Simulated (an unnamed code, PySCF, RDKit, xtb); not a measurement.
# Which structure has the formula C2H5Li?, part 2 of 2

Given the formula C2H5Li and nothing else, which arrangement of the atoms is the most stable in the gas at 298.15 K, and what are its properties?

xtb, the unnamed code and PySCF; isolated molecules.

### 12 Frequencies after a tight-binding relaxation (GFN2-xTB)

start.xyz reads:

```xyz
8
c776a
C     -1.056714    -2.394589    -0.812159
C     -2.088601    -1.503069    -0.097240
Li     0.870961    -1.953353    -0.576239
H     -1.280695    -2.399957    -1.889032
H     -1.213417    -3.437167    -0.498593
H     -3.132888    -1.803637    -0.270419
H     -2.014203    -0.457245    -0.415163
H     -1.945828    -1.503922     0.989031
```

The run is started by

```bash
$ xtb start.xyz --gfn 2 --ohess tight
```

Standard output (excerpt; [...] marks lines left out):

```text
* xtb version 6.7.1
[...]
          :  # basis functions                  17          :
[...]
          :  # electrons                        14          :
[...]
          :  Hamiltonian                  GFN2-xTB          :
[...]
          :  net charge                          0          :
          :  unpaired electrons                  0          :
[...]
   *** convergence criteria satisfied after 13 iterations ***
[...]
   *** GEOMETRY OPTIMIZATION CONVERGED AFTER 13 ITERATIONS ***
[...]
   *** convergence criteria satisfied after 3 iterations ***
[...]
         ::                     SUMMARY                     ::
         :::::::::::::::::::::::::::::::::::::::::::::::::::::
         :: total energy              -7.037196862760 Eh    ::
         :: gradient norm              0.000058878312 Eh/a0 ::
         :: HOMO-LUMO gap              2.814572180809 eV    ::
         ::.................................................::
         :: SCC energy                -7.137784671580 Eh    ::
         :: -> isotropic ES            0.027720093533 Eh    ::
         :: -> anisotropic ES          0.006785885978 Eh    ::
         :: -> anisotropic XC          0.001448322351 Eh    ::
         :: -> dispersion             -0.002525015175 Eh    ::
         :: repulsion energy           0.100587808820 Eh    ::
         :: add. restraining           0.000000000000 Eh    ::
         :: total charge              -0.000000000000 e     ::
         :::::::::::::::::::::::::::::::::::::::::::::::::::::
[...]
         7        2.0000           -0.2921318              -7.9493 (HOMO)
         8                         -0.1886983              -5.1347 (LUMO)
[...]
     #   Z          covCN         q      C6AA      α(0)
     1   6 C        3.586    -0.288    27.295     7.577
     2   6 C        3.900    -0.088    22.108     6.684
     3   3 Li       0.921     0.388    38.508    19.047
     4   1 H        0.924    -0.011     3.259     2.823
     5   1 H        0.924    -0.011     3.259     2.823
     6   1 H        0.924     0.006     2.948     2.685
     7   1 H        0.924     0.002     3.029     2.722
     8   1 H        0.924     0.002     3.029     2.722
[...]
          | TOTAL ENERGY               -7.037196862760 Eh   |
          | TOTAL ENTHALPY             -6.969772868025 Eh   |
          | TOTAL FREE ENERGY          -7.001651006400 Eh   |
          | GRADIENT NORM               0.000058885073 Eh/α |
[...]
```

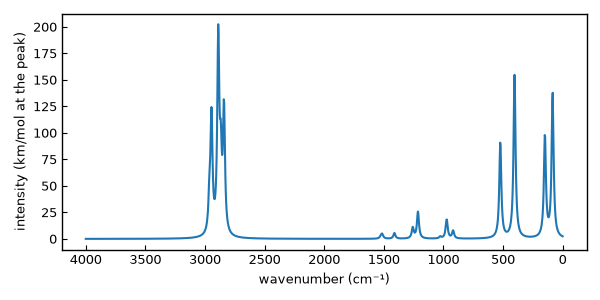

Harmonic infrared spectrum, unscaled, lines broadened by 10 cm⁻¹.

### 13 Electronic excitations (TD-CAM-B3LYP/def2-SVPD)

An in-house driver calls PySCF's response routines at TD-CAM-B3LYP/def2-SVPD; it has no typed input.

Standard output:

```text
coarse grid: 6352 points
cycle   1  E = -86.5031086198  dE = -2.593e-02  |g| = 4.440e-01  |ddm| = 2.965e+00
cycle   2  E = -86.4848162245  dE =  1.829e-02  |g| = 5.194e-01  |ddm| = 1.255e+00
cycle   3  E = -86.5635297278  dE = -7.871e-02  |g| = 1.830e-02  |ddm| = 6.796e-01
cycle   4  E = -86.5636775415  dE = -1.478e-04  |g| = 5.745e-03  |ddm| = 6.193e-02
cycle   5  E = -86.5636932639  dE = -1.572e-05  |g| = 2.729e-03  |ddm| = 1.481e-02
cycle   6  E = -86.5636972229  dE = -3.959e-06  |g| = 7.075e-04  |ddm| = 6.427e-03
final grid: 60128 points
cycle   7  E = -86.5758183052  dE = -3.074e-05  |g| = 4.573e-03  |ddm| = 4.680e-02
cycle   8  E = -86.5758178097  dE =  4.955e-07  |g| = 5.016e-03  |ddm| = 1.218e-02
cycle   9  E = -86.5758245784  dE = -6.769e-06  |g| = 1.970e-04  |ddm| = 6.132e-03
cycle  10  E = -86.5758246239  dE = -4.549e-08  |g| = 1.213e-04  |ddm| = 7.934e-04
cycle  11  E = -86.5758246339  dE = -9.937e-09  |g| = 4.521e-05  |ddm| = 3.641e-04
cycle  12  E = -86.5758246366  dE = -2.689e-09  |g| = 1.750e-05  |ddm| = 1.755e-04
cycle  13  E = -86.5758246371  dE = -5.012e-10  |g| = 3.737e-06  |ddm| = 9.701e-05
converged SCF energy = -86.5758246371

Static polarisability (au): isotropic 47.604, principal 41.159 43.734 57.920

Singlet excitations
state   eV       nm        f      main configurations
  1   2.6050    475.9   0.06908   H->L 0.96
  2   3.7568    330.0   0.05425   H->L+1 0.95
  3   3.8105    325.4   0.05575   H->L+2 0.95
  4   4.4927    276.0   0.00102   H->L+3 0.95
  5   5.5505    223.4   0.01169   H->L+4 0.95
  6   6.1596    201.3   0.00842   H-1->L 0.91
  7   6.2921    197.0   0.02827   H->L+6 0.91
  8   6.3083    196.5   0.04139   H->L+7 0.74, H->L+5 0.23

Triplet excitations (Tamm-Dancoff, eV): 2.2388 3.6066 3.6775
```

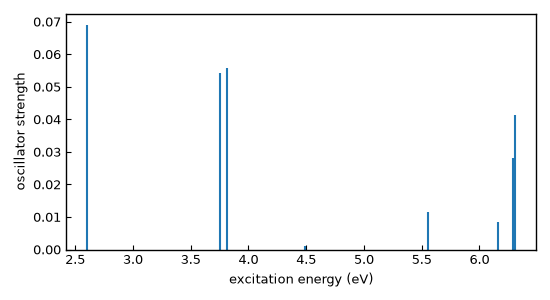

Vertical excitations as sticks.

The roots found:

```csv
excited state,energy (eV),strength
1,2.605,0.0691
2,3.757,0.0542
3,3.811,0.0558
4,4.493,0.0010
5,5.551,0.0117
6,6.160,0.0084
7,6.292,0.0283
8,6.308,0.0414
```

### 14 NMR shieldings (GIAO PBE0/pcSseg-1)

An in-house driver calls PySCF's response routines at GIAO PBE0/pcSseg-1; it has no typed input.

Standard output:

```text
coarse grid: 6352 points
cycle   1  E = -86.4678349156  dE = -1.807e-02  |g| = 5.344e-01  |ddm| = 2.166e+00
cycle   2  E = -86.2227514474  dE =  2.451e-01  |g| = 9.589e-01  |ddm| = 1.559e+00
cycle   3  E = -86.5514104714  dE = -3.287e-01  |g| = 9.191e-02  |ddm| = 1.208e+00
cycle   4  E = -86.5534343569  dE = -2.024e-03  |g| = 4.754e-02  |ddm| = 1.230e-01
cycle   5  E = -86.5539910112  dE = -5.567e-04  |g| = 6.397e-03  |ddm| = 4.088e-02
cycle   6  E = -86.5540014810  dE = -1.047e-05  |g| = 1.019e-03  |ddm| = 7.617e-03
cycle   7  E = -86.5540018353  dE = -3.543e-07  |g| = 1.359e-04  |ddm| = 1.634e-03
final grid: 60128 points
cycle   8  E = -86.5621685347  dE = -2.748e-05  |g| = 9.152e-03  |ddm| = 2.132e-02
cycle   9  E = -86.5621448998  dE =  2.363e-05  |g| = 1.313e-02  |ddm| = 2.066e-02
cycle  10  E = -86.5621920637  dE = -4.716e-05  |g| = 4.221e-04  |ddm| = 1.171e-02
cycle  11  E = -86.5621920978  dE = -3.414e-08  |g| = 1.994e-04  |ddm| = 4.385e-04
cycle  12  E = -86.5621921075  dE = -9.685e-09  |g| = 3.700e-05  |ddm| = 1.600e-04
cycle  13  E = -86.5621921080  dE = -5.186e-10  |g| = 6.322e-06  |ddm| = 5.377e-05
converged SCF energy = -86.5621921080

GIAO shielding tensors (ppm)
atom      isotropic    diamagn.    paramagn.     s11        s22        s33       span
  0 C      187.157     241.892     -54.735    172.936    186.295    202.240     29.303
  1 C      167.567     244.438     -76.871    155.563    161.357    185.781     30.218
  2 Li      88.471      99.779     -11.308     79.209     81.143    105.060     25.851
  3 H       31.897      28.631       3.266     27.641     30.717     37.333      9.692
  4 H       31.897      28.437       3.460     27.642     30.717     37.333      9.692
  5 H       29.801      27.469       2.332     24.611     27.851     36.941     12.330
  6 H       30.360      30.606      -0.246     26.303     28.808     35.969      9.666
  7 H       30.360      29.949       0.411     26.301     28.809     35.970      9.668
```

Isotropic shieldings, averaged over atoms that the bond graph makes equivalent (absolute, not shifts):

```csv
atoms,shielding (ppm)
C1,187.2
C2,167.6
Li3,88.5
"H4, H5",31.90
"H6, H7, H8",30.17
```

### 15 The cation at the same geometry (PBE0/def2-TZVPD)

input.yaml reads:

```yaml
crystal:
  periodic: [false, false, false]
  atoms:
    - {symbol: C, position_ang: [-1.056714, -2.394589, -0.812159]}
    - {symbol: C, position_ang: [-2.088601, -1.503069, -0.097240]}
    - {symbol: Li, position_ang: [0.870961, -1.953353, -0.576239]}
    - {symbol: H, position_ang: [-1.280695, -2.399957, -1.889032]}
    - {symbol: H, position_ang: [-1.213417, -3.437167, -0.498593]}
    - {symbol: H, position_ang: [-3.132888, -1.803637, -0.270419]}
    - {symbol: H, position_ang: [-2.014203, -0.457245, -0.415163]}
    - {symbol: H, position_ang: [-1.945828, -1.503922, 0.989031]}
basis:
  gaussian: {orbitals: def2-TZVPD}
total_charge: 1
magnetization: {spin_polarized: true, initial_magnetization: 1}
hamiltonian: {xc: {name: PBE0}}
```

The run is started by

```bash
$ dft run input.yaml --threads 2 --pin off --max-ram 4350MiB --events-out events.jsonl --progress --plain --runs-dir runs
```

Standard output:

```text
Warning: RAYON_NUM_THREADS=2 ignored (pool sized by the plan → 2); use --threads N
[... 2 set-up lines as earlier in the session ...]
  parameter a = 0.25
  parameter kappa = 0.804
  parameter beta = 0.06672455060314922
  exchange = (1 - a)*pbe_x(kappa = kappa, mu = beta*pi^2/3) + a*exact_x
  correlation = pbe_c(beta = beta)
768 factors; their error is unknown
mean field evaluation 1: about -2337.7832 eV, gradient 5.1e1 eV
mean field evaluation 2: about -2334.6923 eV, gradient 5.3e1 eV
mean field evaluation 4: about -2349.9040 eV, gradient 5.8e-1 eV
mean field evaluation 8: about -2349.8911 eV, gradient 3.0e-1 eV
mean field evaluation 16: about -2349.8914 eV, gradient 1.1e-5 eV
mean field -2349.89137218 eV, -86.3569151140 hartree, gradient 1.1e-5 eV, S^2 0.753541; 0 other end points of the search recorded, 0 dependent functions left out
reference -2349.89139856 eV, -86.3569160834 hartree; 10, 9 occupied and 126, 127 virtual orbitals, 768 factors
Total energy: -2349.89139856 eV, -86.3569160834 hartree
```

It took 6.9 s on 2 threads of AMD EPYC (Zen 3), shared host; peak memory 0.35 GiB.

Difference from the parent: 6.77 eV.

### 16 The anion at the same geometry (PBE0/def2-TZVPD)

input.yaml reads:

```yaml
basis:
  gaussian: {orbitals: def2-TZVPD}
crystal:
  periodic: [false, false, false]
  atoms:
    - symbol: C
      position_ang: [-1.056714, -2.394589, -0.812159]
    - symbol: C
      position_ang: [-2.088601, -1.503069, -0.097240]
    - symbol: Li
      position_ang: [0.870961, -1.953353, -0.576239]
    - symbol: H
      position_ang: [-1.280695, -2.399957, -1.889032]
    - symbol: H
      position_ang: [-1.213417, -3.437167, -0.498593]
    - symbol: H
      position_ang: [-3.132888, -1.803637, -0.270419]
    - symbol: H
      position_ang: [-2.014203, -0.457245, -0.415163]
    - symbol: H
      position_ang: [-1.945828, -1.503922, 0.989031]
total_charge: -1
magnetization: {spin_polarized: true, initial_magnetization: 1}
hamiltonian: {xc: {name: PBE0}}
scf: {lower_state_search: "off"}
```

The run is started by

```bash
$ dft run input.yaml --threads 2 --pin off --max-ram 4350MiB --events-out events.jsonl --progress --plain --runs-dir runs
```

Standard output (excerpt; [...] marks lines left out):

```text
Warning: RAYON_NUM_THREADS=2 ignored (pool sized by the plan → 2); use --threads N
[... 2 set-up lines as earlier in the session ...]
[...]
768 factors; their error is unknown
[...]
mean field -2356.94627159 eV, -86.6161778853 hartree, gradient 6.1e-6 eV, S^2 0.750282; 0 other end points of the search recorded, 0 dependent functions left out
reference -2356.94633806 eV, -86.6161803282 hartree; 11, 10 occupied and 125, 126 virtual orbitals, 768 factors
Total energy: -2356.94633806 eV, -86.6161803282 hartree
Checks for a lower state left out: stability, starts, cluster_reference, orbital_swaps, neighbouring_geometries, increment
```

Wall time 6 s (2 threads of AMD EPYC (Zen 3), shared host); peak memory 0.35 GiB.

Parent less the species with the added electron: 0.29 eV.

### 17 The triplet at the same geometry (PBE0/def2-TZVPD)

input.yaml reads:

```yaml
crystal:
  periodic: [false, false, false]
  atoms:
    - {symbol: C, position_ang: [-1.056714, -2.394589, -0.812159]}
    - {symbol: C, position_ang: [-2.088601, -1.503069, -0.097240]}
    - {symbol: Li, position_ang: [0.870961, -1.953353, -0.576239]}
    - {symbol: H, position_ang: [-1.280695, -2.399957, -1.889032]}
    - {symbol: H, position_ang: [-1.213417, -3.437167, -0.498593]}
    - {symbol: H, position_ang: [-3.132888, -1.803637, -0.270419]}
    - {symbol: H, position_ang: [-2.014203, -0.457245, -0.415163]}
    - {symbol: H, position_ang: [-1.945828, -1.503922, 0.989031]}
basis:
  gaussian: {orbitals: def2-TZVPD}
magnetization: {spin_polarized: true, initial_magnetization: 2}
hamiltonian: {xc: pbe0}
```

The run is started by

```bash
$ dft run input.yaml --threads 2 --pin off --max-ram 4350MiB --events-out events.jsonl --progress --plain --runs-dir runs
```

Standard output (excerpt; [...] marks lines left out):

```text
Warning: RAYON_NUM_THREADS=2 ignored (pool sized by the plan → 2); use --threads N
[... 7 set-up lines as earlier in the session ...]
768 factors; their error is unknown
mean field evaluation 1: about -2348.2696 eV, gradient 3.4e1 eV
mean field evaluation 2: about -2347.1648 eV, gradient 3.7e1 eV
mean field evaluation 4: about -2354.4031 eV, gradient 6.5e-1 eV
mean field evaluation 8: about -2354.4105 eV, gradient 3.6e-2 eV
mean field evaluation 16: about -2354.3925 eV, gradient 2.8e-5 eV
mean field -2354.39247628 eV, -86.5223276386 hartree, gradient 3.1e-5 eV, S^2 2.003588; 0 other end points of the search recorded, 0 dependent functions left out
reference -2354.39252144 eV, -86.5223292983 hartree; 11, 9 occupied and 125, 127 virtual orbitals, 768 factors
Total energy: -2354.39252144 eV, -86.5223292983 hartree
```

Run time: 9.3 s. Hardware: 2 threads of AMD EPYC (Zen 3), shared host; peak memory 0.35 GiB.

It lies 2.26 eV above the singlet.

### 18 Stability of the closed-shell solution (PBE0/def2-SVP)

start.xyz: that of step 12 with these lines changed.

```diff
@@ -1,3 +1,3 @@
 8
-c776a
+
 C     -1.056714    -2.394589    -0.812159
```

job.py reads:

```python
from pyscf import gto, dft

mol = gto.M(
    atom='start.xyz',
    verbose=3,
    basis='def2-svp',
    spin=0,
    max_memory=3100,
)

calc0 = dft.RKS(mol)
calc0.xc = 'pbe0'
calc0 = calc0.density_fit(auxbasis='def2-universal-jkfit')
calc0.grids.level = 3
calc0.max_cycle = 100
calc0.kernel()
if not calc0.converged:
    calc0 = calc0.newton().run(calc0.mo_coeff, calc0.mo_occ)

e_tot = calc0.e_tot
print('Final energy', e_tot)
mo_i, mo_e, stable_i, stable_e = calc0.stability(internal=True, external=True, return_status=True)
print('stable: internal', stable_i, 'external', stable_e)
```

The run is started by

```bash
$ OMP_NUM_THREADS=2 python job.py
```

Standard output:

```text
converged SCF energy = -86.5133555266049
Final energy -86.51335552660493
<class 'pyscf.df.df_jk.DFRKS'> wavefunction is stable in the internal stability analysis
<class 'pyscf.df.df_jk.DFRKS'> wavefunction is stable in the real -> complex stability analysis
<class 'pyscf.df.df_jk.DFRKS'> wavefunction is stable in the RHF/RKS -> UHF/UKS stability analysis
stable: internal True external True
```

### 19 Summary of results

The summary covers parts 1 to 2.

```
                                                     quantity                                                                  value
                                       lowest structure found                                                [Li][CH2]C, singlet, Cs
                                                       funnel  7 starts, 6 minima at GFN2-xTB, 5 screening runs, 3 relaxed, 1 ranked
harmonic wavenumbers, lowest and highest (B3LYP-D4/def2-TZVP)                                                      183 and 3031 cm⁻¹
                          rotational constants, same geometry                                             1.224, 0.3322, 0.2887 cm⁻¹
                              dipole moment (PBE0/def2-TZVPD)                                                                 5.74 D
                                HOMO energy (PBE0/def2-TZVPD)                                                               -4.59 eV
                                LUMO energy (PBE0/def2-TZVPD)                                                               -1.13 eV
                              HOMO–LUMO gap (PBE0/def2-TZVPD)                                                                3.46 eV
                   lowest excitation (TD-CAM-B3LYP/def2-SVPD)                                                    2.60 eV (f = 0.069)
          lowest triplet excitation, same level, Tamm-Dancoff                                                                2.24 eV
                                   vertical ionisation energy                                                                6.77 eV
                                   vertical electron affinity                                                                0.29 eV
                                vertical triplet less singlet                                                               +2.26 eV
```

In words: `[Li][CH2]C` comes out lowest. Only this structure reached the final ranking, so no rival was compared at the last level. Lowest found is not proven lowest: the search is finite, and each finalist counts with one conformer. Patterns outside the rules of the enumeration were met only by chance. Bonds to the alkali or alkaline-earth atom are largely ionic, and its place along soft bends is ill-defined.
